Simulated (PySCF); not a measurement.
ClFGeH₁₀O₆Si₅

Input

```
{"job": {"xc": "PBE0", "basis": "6-31G*", "kind": "nmr", "pop": true}, "charge": 0, "multiplicity": 1}
F     -0.933913     0.670558    -1.871776
Si    -1.581966     1.549944    -0.702581
O     -2.650563     0.634485     0.069249
Si    -2.783823    -0.558786     1.160093
O     -2.069048    -1.906958     0.626755
Si    -1.063727    -2.614387    -0.420383
Cl    -0.851716    -4.460662     0.267556
O      0.387394    -1.926578    -0.451731
Si     1.586554    -1.102613     0.236172
O      2.378593    -0.399449    -0.967542
Si     2.918439     1.013367    -1.557769
O      1.041361    -0.044119     1.339249
Ge     0.664497     1.622626     1.518085
O     -0.414466     2.115296     0.245151
H     -2.263533     2.684014    -1.267958
H     -2.121111    -0.179522     2.404610
H     -4.209800    -0.831325     1.172195
H     -1.577996    -2.534940    -1.769896
H      2.457271    -1.996948     0.969238
H      1.819268     1.955654    -1.780043
H      3.575258     0.588425    -2.789940
H      3.865554     1.551363    -0.566631
H     -0.060589     1.703459     2.833577
H      1.876326     2.486862     1.311876
```

Command:

```sh
OMP_NUM_THREADS=1 python ens_run.py task.json out
```

Geometry: GFN2-xTB.

Level of theory: PySCF, PBE0/6-31G*, SCF density, gas phase, non-relativistic.

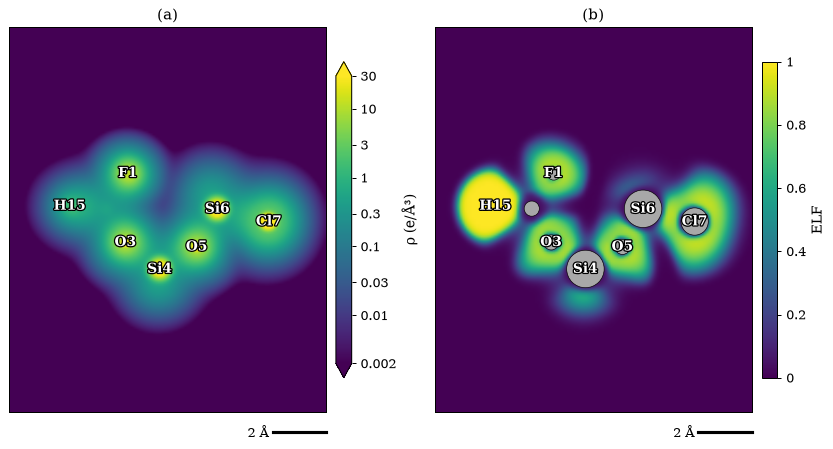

Figure 1. (a) total electron density; (b) ELF on the plane of atoms O5, Si6 and Cl7. Grey discs cover the atomic cores in the ELF map.

Q: Interpret the plot.

A: The plane passes through F, O, Si, Cl and H nuclei.
Si–O (1.62 Å): ρ is about 1.1 e/Å³ halfway; the ELF peaks at about 0.85 between the atoms (a short, strongly polar bond).
Si–Cl (1.98 Å): the density is about 1 e/Å³ at the midpoint; the ELF peaks at about 0.90 between the atoms (a polar covalent bond).
The ELF also peaks beside O5, O3, Cl7 and F1, away from the bonds: lone-pair regions.

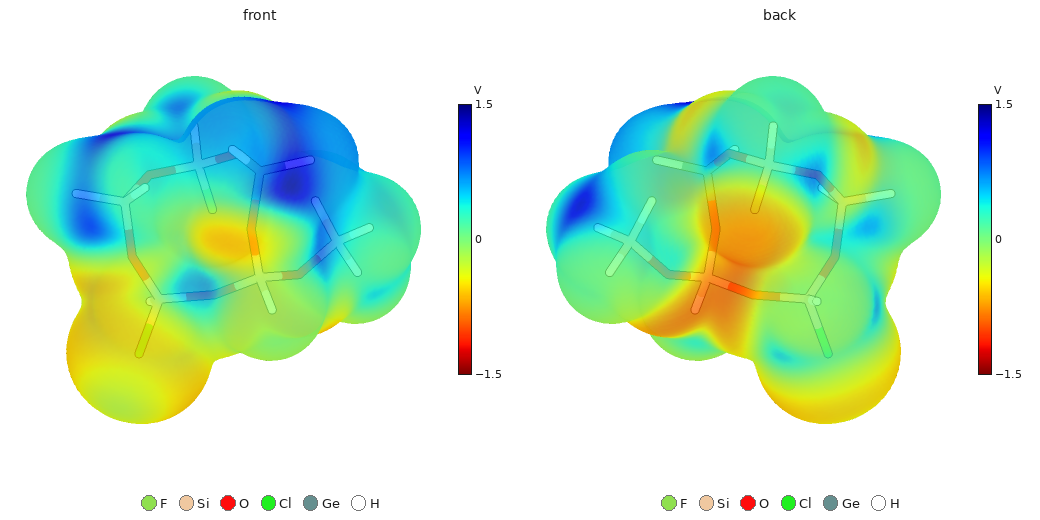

Figure 2. The electrostatic potential painted on the density surface at 0.001 e/bohr³, seen from the front and from behind; the colour scale runs from red (negative) to blue (positive).

Q: Describe the electrostatic potential map.

A: The most negative region (about −0.9 V, or −21 kcal/mol for a unit charge) lies over F1, O8 and O10, the most positive (about +1.2 V, or +28 kcal/mol for a unit charge) over Si11 and Ge13.

Q: What dipole moment does the calculation give?

A: Its dipole moment is 3.64 D.

Run time: the PBE0/6-31G* NMR shielding run behind this (24 atoms in its input) took 2.7 min (wall time) on one thread of Arm Neoverse V1, with a peak memory of 1.5 GiB. The host was shared with other jobs.
